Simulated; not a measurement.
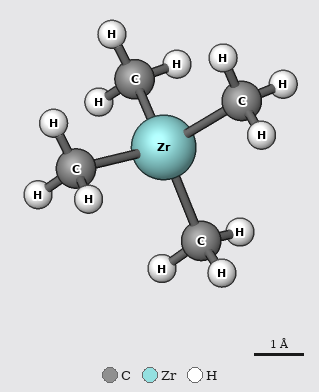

C₄H₁₂Zr, before the relaxation. The picture is a ball-and-stick view, seen at a tilt.

The start comes from GFN2-xTB.

Method: RKS PBE0-D4/def2-TZVP.

Input file:
```yaml
crystal:
  periodic: [false, false, false]
  atoms:
    - {symbol: C, position_ang: [-0.625900, 1.050240, -1.872110]}
    - {symbol: Zr, position_ang: [-0.004970, -0.004310, 0.002530]}
    - {symbol: C, position_ang: [2.209350, 0.212210, 0.252910]}
    - {symbol: C, position_ang: [-0.544980, -2.173160, -0.145200]}
    - {symbol: C, position_ang: [-1.040530, 0.908340, 1.765610]}
    - {symbol: H, position_ang: [-0.444940, 2.137980, -1.802430]}
    - {symbol: H, position_ang: [-0.065450, 0.679250, -2.748960]}
    - {symbol: H, position_ang: [-1.700500, 0.908410, -2.085010]}
    - {symbol: H, position_ang: [2.579050, -0.354550, 1.126200]}
    - {symbol: H, position_ang: [2.496060, 1.268830, 0.401370]}
    - {symbol: H, position_ang: [2.756970, -0.154760, -0.633660]}
    - {symbol: H, position_ang: [-0.362460, -2.705540, 0.805630]}
    - {symbol: H, position_ang: [0.044030, -2.686390, -0.926750]}
    - {symbol: H, position_ang: [-1.612320, -2.309470, -0.396880]}
    - {symbol: H, position_ang: [-2.134460, 0.954500, 1.616750]}
    - {symbol: H, position_ang: [-0.858660, 0.328640, 2.688500]}
    - {symbol: H, position_ang: [-0.690290, 1.939800, 1.951510]}
basis:
  gaussian: {orbitals: def2-TZVP}
hamiltonian: {xc: pbe0, dispersion: d4}
relax: {f_tol: 0.005, max_steps: 150}
```

Launched with:
```bash
dft run in.yaml --threads 2 --pin off --events-out ev --progress --plain --max-ram 22528MiB --backend cuda --devices 0, --max-vram 18GiB
```

Predict the outcome.

Answer. The atom that moves furthest after the best rigid fit is H6 (1.08 Å). By element the largest moves are H 1.08 Å, C 0.15 Å, Zr 0.01 Å. Among the contacts that change: C1–Zr2 2.239 → 2.217 Å, C4–H13 1.105 → 1.097 Å, C1–H6 1.105 → 1.097 Å. Among other motions, groups turn about C1–Zr2 by about 55°, Zr2–C3 by about 55°, Zr2–C5 by about 55°. Over 24 accepted moves (27 points after the start) the energy falls by 0.078 eV. Largest force component: 0.24 eV/Å at the start, 0.0027 eV/Å at the end. The line search rejected the trial steps at points 5, 8, 14 of the run, counted from 0. The forces were under the threshold at step 21 (counted from 0), but the run went on from there. The run took about 50 s of wall time on a shared GPU.

The structure at the end:

```xyz
17

C    -0.7350    0.9492   -1.8633
Zr    0.0001    0.0000   -0.0001
C     2.2045    0.2017    0.1116
C    -0.5468   -2.1480    0.0001
C    -0.9226    0.9971    1.7514
H    -1.4455    1.7566   -1.6455
H     0.0901    1.3815   -2.4431
H    -1.2467    0.2222   -2.5064
H     2.6924   -0.7798    0.1639
H     2.5084    0.7704    0.9995
H     2.6025    0.7232   -0.7681
H    -1.1794   -2.3986    0.8610
H     0.3445   -2.7861    0.0471
H    -1.1005   -2.4185   -0.9077
H    -1.5918    1.8093    1.4410
H    -1.5138    0.2901    2.3471
H    -0.1603    1.4298    2.4114
```

After the run, drawn alike:

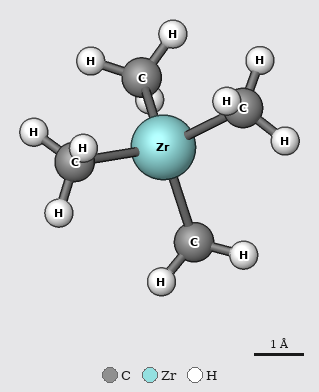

Hardware: one NVIDIA H100 GPU, with 2 threads of AMD EPYC 7R13. The host and GPU were shared, and the program was a development build.
